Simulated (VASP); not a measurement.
# Driving VASP from ASE on As2Ru (Anduoite), part 2 of 3

Do ASE scripts that read As2Ru (Anduoite) from different structure formats give one answer, and do several routes find one equilibrium volume? All runs use LDA. Left out of this account: 1 further run (self-consistent run: a reference on another mesh). The start is a cell from a database of measured crystal structures.

VASP 6.6.1; LDA; plane waves and PAW (As, Ru_pv).

So far. Step 2 (Total energy, forces and stress (LDA, through ASE)): The pressure is -3.55 GPa and the largest force 0.228 eV/Å, so the cell is not at a minimum at these settings. Step 3 (Self-consistent run (LDA, through ASE)): The energy lies +0.35 meV an atom from the first script, on another mesh.

## Step 4: Full relaxation (LDA, through ASE)

The start need not lie at this functional's minimum. ISIF = 3 frees volume, shape and positions, and EDIFFG sets the threshold on forces and stress at which the search stops.

The input, run.py:

```python
import numpy as np
from ase.calculators.vasp import Vasp
from ase.io import read

atoms = read('As2Ru.cif')

calc = Vasp(
    xc='lda',
    pp='LDA',
    prec='Accurate',
    encut=400,
    ediff=1e-06,
    nelm=100,
    ismear=-1,
    sigma=0.05,
    lreal=False,
    algo='Normal',
    nbands=30,
    lasph=True,
    lorbit=11,
    lwave=False,
    lcharg=False,
    kpar=4,
    ibrion=2,
    nsw=60,
    isif=3,
    ediffg=-0.01,
    pp_version='64',
    setups={'As': '', 'Ru': '_pv'},
    kpts=(5, 4, 8),
    gamma=True,
    txt='vasp.out',
)
atoms.calc = calc

print("energy (eV):", round(atoms.get_potential_energy(), 6))
print("Fermi level (eV):", round(calc.get_fermi_level(), 4))
print("forces (eV/A):")
print(np.round(atoms.get_forces(), 4))
print("stress (GPa, Voigt, tension positive):", np.round(atoms.get_stress() * 160.21766, 3))
print("cell (A, degrees):", np.round(atoms.cell.cellpar(), 4))
print("volume (A^3):", round(atoms.get_volume(), 4))
print("positions:")
print(np.round(atoms.get_scaled_positions(), 5))
```

The input, As2Ru.cif:

```cif
data_As2Ru
_cell_length_a 5.42790000
_cell_length_b 6.18340000
_cell_length_c 2.96850000
_cell_angle_alpha 90.00000000
_cell_angle_beta 90.00000000
_cell_angle_gamma 90.00000000
_space_group_name_H-M_alt 'P1'
_space_group_name_Hall 'P 1'
_space_group_IT_number 1
loop_
_space_group_symop_operation_xyz
'x,y,z'
loop_
_atom_site_label
_atom_site_type_symbol
_atom_site_symmetry_multiplicity
_atom_site_Wyckoff_symbol
_atom_site_fract_x
_atom_site_fract_y
_atom_site_fract_z
_atom_site_occupancy
As1 As 1 a 0.1700000000 0.3666000000 0.0000000000 1
As2 As 1 a 0.8300000000 0.6334000000 0.0000000000 1
As3 As 1 a 0.6700000000 0.1334000000 0.5000000000 1
As4 As 1 a 0.3300000000 0.8666000000 0.5000000000 1
Ru1 Ru 1 a 0.0000000000 0.0000000000 0.0000000000 1
Ru2 Ru 1 a 0.5000000000 0.5000000000 0.5000000000 1
```

The projector-augmented-wave data sets are As and Ru_pv (LDA family, release 64).

Run with:

```
$ export ASE_VASP_COMMAND="mpirun -np 4 vasp_std"
$ python run.py
```

Output:

```text
energy (eV): -45.550324
Fermi level (eV): 8.2343
forces (eV/A):
[[-0.0027 -0.0039  0.    ]
 [ 0.0027  0.0039 -0.    ]
 [-0.0027  0.0039  0.    ]
 [ 0.0027 -0.0039  0.    ]
 [ 0.      0.      0.    ]
 [ 0.      0.      0.    ]]
stress (GPa, Voigt, tension positive): [ 0.075  0.021 -0.022 -0.    -0.     0.   ]
cell (A, degrees): [ 5.4003  6.1333  2.9501 90.     90.     90.    ]
volume (A^3): 97.712
positions:
[[0.17091 0.36489 0.     ]
 [0.82909 0.63511 0.     ]
 [0.67091 0.13511 0.5    ]
 [0.32909 0.86489 0.5    ]
 [0.      0.      0.     ]
 [0.5     0.5     0.5    ]]
```

Wall time 53 s (4 MPI ranks of AMD EPYC 9R45, shared host); peak memory 0.71 GiB.

The INCAR that ASE wrote:

```
ENCUT = 400.000000
SIGMA = 0.050000
EDIFF = 1.00e-06
EDIFFG = -1.00e-02
ALGO = Normal
PREC = Accurate
IBRION = 2
ISIF = 3
ISMEAR = -1
KPAR = 4
LORBIT = 11
NBANDS = 30
NELM = 100
NSW = 60
LASPH = .TRUE.
LCHARG = .FALSE.
LWAVE = .FALSE.
LREAL = .FALSE.
```

The KPOINTS that ASE wrote:

```
KPOINTS created by Atomic Simulation Environment
0
Gamma
5 4 8
0 0 0
```

VASP's own log, vasp.out:

```text
[... set-up lines as in an earlier step ...]
 entering main loop
       N       E                     dE             d eps       ncg     rms          rms(c)
[... 13 cycles as in an earlier step ...]
   1 F= -.45522650E+02 E0= -.45522509E+02  d E =-.455227E+02
 curvature:   0.00 expect dE= 0.000E+00 dE for cont linesearch  0.000E+00
 trial: gam= 0.00000 g(F)=  0.100E-01 g(S)=  0.121E+00 ort = 0.000E+00 (trialstep = 0.100E+01)
 search vector abs. value=  0.131E+00
 bond charge predicted
       N       E                     dE             d eps       ncg     rms          rms(c)
DAV:   1    -0.476374685646E+02   -0.21148E+01   -0.35581E+01  2850   0.523E+01    0.150E+01
DAV:   2    -0.463008058256E+02    0.13367E+01   -0.17004E+01  2872   0.330E+01    0.697E+00
DAV:   3    -0.455086118306E+02    0.79219E+00   -0.28368E+00  2866   0.142E+01    0.154E+00
DAV:   4    -0.454806900823E+02    0.27922E-01   -0.26232E-01  2868   0.268E+00    0.778E-01
DAV:   5    -0.454779910557E+02    0.26990E-02   -0.31639E-02  2994   0.139E+00    0.691E-01
DAV:   6    -0.454770949728E+02    0.89608E-03   -0.57568E-03  3168   0.536E-01    0.170E-01
DAV:   7    -0.454772163232E+02   -0.12135E-03   -0.61392E-04  3036   0.128E-01    0.539E-02
DAV:   8    -0.454772082788E+02    0.80444E-05   -0.71971E-05  3448   0.586E-02    0.121E-02
DAV:   9    -0.454772083407E+02   -0.61872E-07   -0.57690E-06  2734   0.139E-02
   2 F= -.45477208E+02 E0= -.45477078E+02  d E =0.454418E-01
[...]
3 F= -.45548128E+02 E0= -.45547994E+02  d E =-.254777E-01
[...]
4 F= -.45548129E+02 E0= -.45547995E+02  d E =-.254785E-01
[...]
5 F= -.45550308E+02 E0= -.45550182E+02  d E =-.217917E-02
[...]
6 F= -.45550336E+02 E0= -.45550211E+02  d E =-.220734E-02
[...]
7 F= -.45550403E+02 E0= -.45550282E+02  d E =-.671390E-04
 trial-energy change:   -0.000067  1 .order   -0.000069   -0.000357    0.000219
 step:   0.5585(harm=  0.5585)  dis= 0.00038  next Energy=   -45.550447 (dE=-0.111E-03)
 bond charge predicted
       N       E                     dE             d eps       ncg     rms          rms(c)
DAV:   1    -0.455506384135E+02   -0.23548E-03   -0.59575E-03  2724   0.507E-01    0.885E-02
DAV:   2    -0.455505065471E+02    0.13187E-03   -0.69572E-04  3062   0.216E-01    0.514E-02
DAV:   3    -0.455504589297E+02    0.47617E-04   -0.13101E-04  3042   0.917E-02    0.208E-02
DAV:   4    -0.455504459383E+02    0.12991E-04   -0.50807E-05  3186   0.434E-02    0.602E-03
DAV:   5    -0.455504461717E+02   -0.23340E-06   -0.43651E-06  2792   0.128E-02
   8 F= -.45550446E+02 E0= -.45550324E+02  d E =-.110197E-03
 curvature:  -0.29 expect dE=-0.705E-05 dE for cont linesearch -0.711E-08
 trial: gam= 0.06824 g(F)=  0.437E-05 g(S)=  0.196E-04 ort =-0.318E-05 (trialstep = 0.833E+00)
 search vector abs. value=  0.255E-04
 reached required accuracy - stopping structural energy minimisation
```

From OUTCAR (step 4):

```text
 Found     45 irreducible k-points:

   NELECT =      48.0000    total number of electrons

 E-fermi :   8.2343

 k-point     1 :       0.0000    0.0000    0.0000
  band No.  band energies     occupation
    ...
     20       6.2507      2.00000
     21       6.9063      2.00000
     22       7.4788      2.00000
     23       7.5896      1.99999
     24       7.7176      1.99993
     25      10.1729      0.00000
     26      10.7730      0.00000
     27      11.8146      0.00000
     28      11.9717      0.00000
     29      12.3707      0.00000
    ...

 k-point     2 :       0.2000    0.0000    0.0000
  band No.  band energies     occupation
    ...
     20       6.2636      2.00000
     21       7.1335      2.00000
     22       7.3978      2.00000
     23       7.5420      2.00000
     24       7.6744      1.99997
     25      10.5939      0.00000
     26      10.7443      0.00000
     27      11.8027      0.00000
     28      12.0459      0.00000
     29      12.2665      0.00000
    ...

  Total       -0.0456168     -0.0131085      0.0135565      0.0000000      0.0000000      0.0000000
  in kB       -0.7479759     -0.2149392      0.2222848      0.0000000      0.0000000      0.0000000
  external PRESSURE =      -0.2468768 kB  Pullay stress =       0.0000000 kB

  energy-cutoff  :      400.00
  volume of cell :       97.71
      direct lattice vectors                 reciprocal lattice vectors
     5.400290015 -0.000000000  0.000000000     0.185175240  0.000000000  0.000000000
    -0.000000000  6.133260207  0.000000000     0.000000000  0.163045422  0.000000000
     0.000000000  0.000000000  2.950117344     0.000000000  0.000000000  0.338969567

 POSITION                                       TOTAL-FORCE (eV/Angst)
 -----------------------------------------------------------------------------------
      0.92295      2.23797      0.00000        -0.002663     -0.003943      0.000000
      4.47734      3.89529      0.00000         0.002663      0.003943     -0.000000
      3.62310      0.82866      1.47506        -0.002663      0.003943      0.000000
      1.77719      5.30460      1.47506         0.002663     -0.003943      0.000000
      0.00000     -0.00000      0.00000         0.000000      0.000000      0.000000
      2.70015      3.06663      1.47506         0.000000      0.000000      0.000000
 -----------------------------------------------------------------------------------
    total drift:                                0.000000      0.000000      0.000000

  FREE ENERGIE OF THE ION-ELECTRON SYSTEM (eV)
  ---------------------------------------------------
  free  energy   TOTEN  =       -45.5504461717 eV

  energy  without entropy=      -45.5502018882  energy(sigma->0) =      -45.55032403

 reached required accuracy - stopping structural energy minimisation

 total charge
# of ion       s       p       d       tot
------------------------------------------
    1        1.244   1.479   0.089   2.812
    2        1.244   1.479   0.089   2.812
    3        1.244   1.479   0.089   2.812
    4        1.244   1.479   0.089   2.812
    5        0.345   6.323   6.172  12.840
    6        0.345   6.323   6.172  12.840
--------------------------------------------------
tot          5.665  18.562  12.702  36.929

[... 8 parts as in an earlier step ...]

[... 5 further parts left out ...]
```

CONTCAR:

```
As Ru
   1.00000000000000
     5.4002900151388618   -0.0000000000000000    0.0000000000000000
    -0.0000000000000000    6.1332602068555220    0.0000000000000000
     0.0000000000000000    0.0000000000000000    2.9501173436330399
  As              Ru
     4     2
Direct
     0.1709077283264568    0.3648907613261745    0.0000000000000000
     0.8290922716735433    0.6351092386738254    0.0000000000000000
     0.6709077283264567    0.1351092386738254    0.5000000000000000
     0.3290922716735432    0.8648907613261746    0.5000000000000000
     0.0000000000000000    0.0000000000000000    0.0000000000000000
     0.5000000000000000    0.5000000000000000    0.5000000000000000
```

The run keeps the 8 symmetry operations of its start, so it cannot find a distortion of lower symmetry.

Relaxation path:

| step | energy less that of the first step (eV) | largest force (eV/Å) | pressure (GPa) | volume (Å³) |
| --- | --- | --- | --- | --- |
| 1 | 0.0000 | 0.2281 | -3.55 | 99.63 |
| 2 | 0.0454 | 0.1168 | 7.08 | 94.42 |
| 3 | -0.0255 | 0.1396 | 0.13 | 97.63 |
| 4 | -0.0255 | 0.1379 | 0.23 | 97.59 |
| 5 | -0.0277 | 0.0231 | 0.09 | 97.66 |
| 6 | -0.0277 | 0.0114 | 0.05 | 97.67 |
| 7 | -0.0278 | 0.0116 | -0.05 | 97.74 |
| 8 | -0.0278 | 0.0048 | -0.02 | 97.71 |

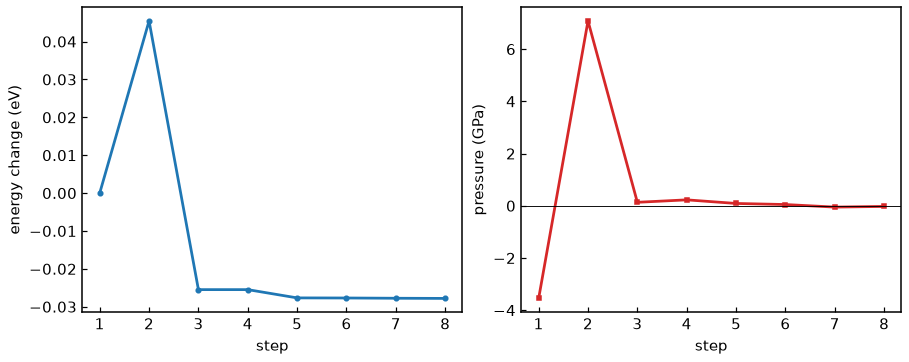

Energy and pressure along the relaxation.

| conventional cell, symmetrised | before | after | change |
| --- | --- | --- | --- |
| a (Å) | 5.428 | 5.400 | -0.5 % |
| b (Å) | 6.183 | 6.133 | -0.8 % |
| c (Å) | 2.969 | 2.950 | -0.6 % |
| volume (Å³/atom) | 16.61 | 16.29 | -1.9 % |

The atoms that moved most (Å, as changes of fractional coordinates times the final cell):

| atom | dx | dy | dz | length |
| --- | --- | --- | --- | --- |
| As2 | -0.005 | 0.010 | 0.000 | 0.012 |
| As4 | -0.005 | -0.010 | 0.000 | 0.012 |
| As1 | 0.005 | -0.010 | 0.000 | 0.012 |
| As3 | 0.005 | 0.010 | 0.000 | 0.012 |

The relaxed structure:

```xyz
6
Lattice="5.4003 0.0000 0.0000 0.0000 6.1333 0.0000 0.0000 0.0000 2.9501" Properties=species:S:1:pos:R:3 pbc="T T T"
As    0.9230    2.2380    0.0000
As    4.4773    3.8953    0.0000
As    3.6231    0.8287    1.4751
As    1.7772    5.3046    1.4751
Ru    0.0000    0.0000    0.0000
Ru    2.7001    3.0666    1.4751
```

Numbers from this step:

* free energy (TOTEN): -45.55 eV
* energy at zero smearing: -45.55 eV
* Fermi energy: 8.234 eV
* pressure: -0.02469 GPa
* valence top at k: 0, 0.5, 0.5
* SCF cycles over all ionic steps: 58
* gap on the k-mesh: 0.4798 eV
* least direct gap on the k-mesh: 0.7976 eV

It ends with a largest force of 0.005 eV/Å and a pressure of -0.02 GPa.

## Step 5: Equation of state by an ASE loop (LDA)

An ASE loop scales the volume and fits the energies, which gives the bulk modulus from energies alone.

The input, run.py:

```python
import numpy as np
from ase.calculators.vasp import Vasp
from ase.io import read
from ase.eos import EquationOfState
from ase.units import GPa

atoms = read('As2Ru.cif')

calc = Vasp(
    xc='lda',
    pp='LDA',
    prec='Accurate',
    encut=400,
    ediff=1e-06,
    nelm=100,
    ismear=-1,
    sigma=0.05,
    lreal=False,
    algo='Normal',
    nbands=30,
    lasph=True,
    lorbit=11,
    lwave=False,
    lcharg=False,
    kpar=4,
    isif=2,
    pp_version='64',
    setups={'As': '', 'Ru': '_pv'},
    kpts=(5, 4, 8),
    gamma=True,
    txt='vasp.out',
)
atoms.calc = calc

cell, volumes, energies = atoms.get_cell(), [], []
for x in [0.94, 0.96, 0.98, 1.0, 1.02, 1.04, 1.06]:
    atoms.set_cell(cell * x ** (1 / 3), scale_atoms=True)
    volumes.append(atoms.get_volume())
    energies.append(atoms.get_potential_energy())
    print(f"{x:.2f}  V = {volumes[-1]:.4f} A^3  E = {energies[-1]:.6f} eV")
v0, e0, b0 = EquationOfState(volumes, energies, eos="birchmurnaghan").fit()
print(f"V0 = {v0:.4f} A^3  E0 = {e0:.6f} eV  B0 = {b0 / GPa:.2f} GPa")
```

As2Ru.cif is that of step 4.

Output:

```text
0.94  V = 93.6535 A^3  E = -45.431292 eV
0.96  V = 95.6461 A^3  E = -45.512729 eV
0.98  V = 97.6388 A^3  E = -45.541160 eV
1.00  V = 99.6314 A^3  E = -45.522509 eV
1.02  V = 101.6240 A^3  E = -45.462009 eV
1.04  V = 103.6167 A^3  E = -45.364343 eV
1.06  V = 105.6093 A^3  E = -45.233493 eV
V0 = 97.8083 A^3  E0 = -45.541328 eV  B0 = 183.75 GPa
```

The job ended after 90 s (4 MPI ranks; peak memory 0.72 GiB).

ASE turned this into the INCAR:

```
ENCUT = 400.000000
SIGMA = 0.050000
EDIFF = 1.00e-06
ALGO = Normal
PREC = Accurate
ISIF = 2
ISMEAR = -1
KPAR = 4
LORBIT = 11
NBANDS = 30
NELM = 100
LASPH = .TRUE.
LCHARG = .FALSE.
LWAVE = .FALSE.
LREAL = .FALSE.
```

ASE turned this into the KPOINTS:

```
KPOINTS created by Atomic Simulation Environment
0
Gamma
5 4 8
0 0 0
```

VASP's own log, vasp.out (the last of its runs):

```text
[banner, memory and clock lines left out]
running    4 mpi-ranks, on    1 nodes
 distrk:  each k-point on    1 cores,    4 groups
 distr:  one band on    1 cores,    1 groups

 POSCAR found type information on POSCAR AsRu
 POSCAR found :  2 types and       6 ions
 LDA part: xc-table for (Slater(with rela. corr.)+CA(PZ))
 , standard interpolation
 POSCAR, INCAR and KPOINTS ok, starting setup
 FFT: planning ... GRIDC
 FFT: planning ... GRID_SOFT
 FFT: planning ... GRID
 WAVECAR not read
 WARNING: random wavefunctions but no delay for mixing, default for NELMDL
 entering main loop
       N       E                     dE             d eps       ncg     rms          rms(c)
DAV:   1     0.306899149062E+03    0.30690E+03   -0.22147E+04  3124   0.122E+03
DAV:   2    -0.289240048591E+02   -0.33582E+03   -0.32158E+03  3076   0.330E+02
DAV:   3    -0.460541734326E+02   -0.17130E+02   -0.16603E+02  3354   0.661E+01
DAV:   4    -0.464048513086E+02   -0.35068E+00   -0.34928E+00  3100   0.901E+00
DAV:   5    -0.464144785110E+02   -0.96272E-02   -0.96235E-02  3690   0.142E+00    0.161E+01
DAV:   6    -0.457665880288E+02    0.64789E+00   -0.62903E+00  3208   0.186E+01    0.534E+00
DAV:   7    -0.453839758798E+02    0.38261E+00   -0.25167E+00  3150   0.121E+01    0.511E+00
DAV:   8    -0.452356724408E+02    0.14830E+00   -0.47445E-01  2948   0.513E+00    0.651E-01
DAV:   9    -0.452345127597E+02    0.11597E-02   -0.35471E-02  3496   0.967E-01    0.300E-01
DAV:  10    -0.452337430358E+02    0.76972E-03   -0.59765E-03  3146   0.590E-01    0.104E-01
DAV:  11    -0.452336674334E+02    0.75602E-04   -0.57616E-04  3196   0.185E-01    0.299E-02
DAV:  12    -0.452336626959E+02    0.47375E-05   -0.46161E-05  3204   0.480E-02    0.585E-03
DAV:  13    -0.452336627068E+02   -0.10875E-07   -0.34030E-06  2814   0.112E-02
   1 F= -.45233663E+02 E0= -.45233493E+02  d E =-.338635E-03
```

OUTCAR, selected parts (step 5):

```text
   ENCUT  =  400.0 eV  29.40 Ry    5.42 a.u.   9.03 10.28  4.94*2*pi/ulx,y,z

   NELECT =      48.0000    total number of electrons

 E-fermi :   7.2284

 k-point     1 :       0.0000    0.0000    0.0000
  band No.  band energies     occupation
    ...
     20       5.4220      2.00000
     21       6.0689      2.00000
     22       6.5227      2.00000
     23       6.6848      1.99996
     24       6.7996      1.99962
     25       9.0012      0.00000
     26       9.4403      0.00000
     27      10.5871      0.00000
     28      10.6121      0.00000
     29      11.0769      0.00000
    ...

  Total       -8.4180776     -8.6089998     -6.7380731     -0.0000000      0.0000000      0.0000000
  in kB     -127.7089725   -130.6054140   -102.2219595     -0.0000000      0.0000000      0.0000000
  external PRESSURE =    -120.1787820 kB  Pullay stress =       0.0000000 kB

 POSITION                                       TOTAL-FORCE (eV/Angst)
 -----------------------------------------------------------------------------------
      0.94084      2.31129      0.00000         0.286032     -0.138227     -0.000000
      4.59352      3.99338      0.00000        -0.286032      0.138227      0.000000
      3.70802      0.84104      1.51336         0.286032      0.138227     -0.000000
      1.82634      5.46363      1.51336        -0.286032     -0.138227      0.000000
      0.00000      0.00000      0.00000         0.000000      0.000000      0.000000
      2.76718      3.15234      1.51336         0.000000      0.000000      0.000000
 -----------------------------------------------------------------------------------
    total drift:                               -0.000000      0.000000      0.000000

  FREE ENERGIE OF THE ION-ELECTRON SYSTEM (eV)
  ---------------------------------------------------
  free  energy   TOTEN  =       -45.2336627068 eV

  energy  without entropy=      -45.2333240723  energy(sigma->0) =      -45.23349339

[... 4 parts as in an earlier step ...]

[... 12 further parts left out ...]
```

Numbers from this step:

| Quantity | Value |
| --- | --- |
| bulk modulus | 183.8 GPa |
| equilibrium volume of the fit | 16.30 Å³/atom |

The fitted volume lies +0.10 % from the relaxed one.

(Part 2 of 3 ends here.)

[Lines on the potential files, build, host, timing and source positions are cut from VASP's logs without a mark.]

[Logs are printed without paths, hosts, clocks, repeated set-up lines and the standing remarks that a program may print on its own settings, such as how far it seeks lower states.]

[Hosts, paths, dates, database ids (printed as entryN), source tags and the programs' standing remarks are cut or masked in the printed files.]

[A measured line is paired with the nearest computed mode of its activity, which favours agreement.]

[In band tables of VASP the shares of atoms and orbitals are scaled to a sum of 1 inside the atoms' spheres.]
